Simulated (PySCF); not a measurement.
# B3LYP/def2-TZVP (max memory mb 1860, preoptimised minimum) run of HO− (hydroxide)

Wanted: an optimisation with harmonic vibrations of HO− (hydroxide). The job is set up through a Python script.

The results are computed with PySCF 2.14.0.

### 1 The molecule

HO− has 2 atoms, charge -1, and is taken as a singlet. SMILES: `[OH-]`. The coordinates come from a PBE0-D4/def2-TZVPD symmetrised relaxation. The run starts from this shape.

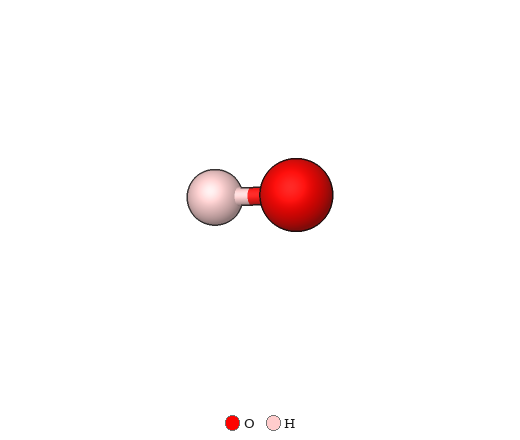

Viewed from a chosen angle; oxygen red, hydrogen pink.

### 2 An optimisation with harmonic vibrations at B3LYP/def2-TZVP (max memory mb 1860, preoptimised minimum)

geometry.xyz

```xyz
2

O      0.000000     0.000000    -0.481775
H      0.000000     0.000000     0.481775
```

input.py

```python
from pyscf import gto, dft, symm
from pyscf.hessian import thermo
from pyscf.geomopt.geometric_solver import kernel as optimise

mol = gto.M(
    atom='geometry.xyz',
    charge=-1,
    spin=0,
    basis='def2-tzvp',
    max_memory=1860,
    verbose=3,
)

mf = dft.RKS(mol)
mf.xc = 'b3lyp'
mf.grids.level = 4
mf.conv_tol = 1e-10
converged, mol_eq = optimise(mf, maxsteps=80)
print('converged:', converged)
print(mol_eq.tostring())

mf.reset(mol_eq)
mol = mol_eq
mf.kernel()
etot = mf.e_tot
print(f'total energy: {etot:.8f} hartree')
hess = mf.Hessian().kernel()
modes = thermo.harmonic_analysis(mol, hess)
thermo.dump_normal_mode(mol, modes)
symm.geom.TOLERANCE = 1e-3  # for the symmetry number
th = thermo.thermo(mf, modes['freq_au'], 298.15, 101325)
thermo.dump_thermo(mol, th)
```

Command:

```bash
OMP_NUM_THREADS=1 python input.py
```

The program printed:

```text
maxiter                   80
----------------------------------------------------------
Custom engine selected.
Bonds will be generated from interatomic distances less than 1.20 times sum of covalent radii
6 internal coordinates being used (instead of 6 Cartesians)
Internal coordinate system (atoms numbered from 1):
Distance 1-2
Translation-X 1-2
Translation-Y 1-2
Translation-Z 1-2
Rotation-A 1-2
Rotation-B 1-2
Rotation-C 1-2
> ===== Optimization Info: ====
> Job type: Energy minimization
> Maximum number of optimization cycles: 80
> Initial / maximum trust radius (Angstrom): 0.100 / 0.300
> Convergence Criteria:
> Will converge when all 5 criteria are reached:
>  |Delta-E| < 1.00e-06
>  RMS-Grad  < 3.00e-04
>  Max-Grad  < 4.50e-04
>  RMS-Disp  < 1.20e-03
>  Max-Disp  < 1.80e-03
> === End Optimization Info ===

[... 6 lines left out ...]
WARN: Mole.unit (angstrom) is changed to Bohr
[... 1 line left out ...]
converged SCF energy = -75.8109906765734
[... 6 lines left out ...]
Step    0 : Gradient = 6.132e-03/6.132e-03 (rms/max) Energy = -75.8109906766
[... 7 lines left out ...]
converged SCF energy = -75.811028564669
[... 14 lines left out ...]
converged SCF energy = -75.8110290328442
[... 8 lines left out ...]
Converged! =D
[... 1 line left out ...]
converged: True
[... 2 lines left out ...]
converged SCF energy = -75.8110290328447
total energy: -75.81102903 hartree
[... 23 lines left out ...]
Gibbs free energy [Eh] -75.81901
```

Wall time 7.5 s (1 thread of Arm Neoverse V2, shared host); peak memory 0.43 GiB.

### 3 Results

Level: B3LYP/def2-TZVP (max memory mb 1860, preoptimised minimum).

```
                                                 quantity             value
                                             total energy      -75.81103 Eh
                                              HOMO energy           2.46 eV
                                              LUMO energy           7.98 eV
                                            HOMO–LUMO gap           5.53 eV
                                      harmonic wavenumber         3637 cm⁻¹
                                        zero-point energy       21.8 kJ/mol
ideal-gas entropy at 298.15 K (symmetry number 1 as used)  41.2 cal/(mol K)
```

**Reading.** At the final geometry: Bond lengths: O1–H2 0.970 Å. The one mode is real, so the shape is a minimum at this level. The HOMO of this anion lies above zero, so its frontier levels hang on the basis. The HOMO lies at positive energy, 2.46 eV: either the electron is unbound or self-interaction and a compact basis push the level up; values depend on the basis.
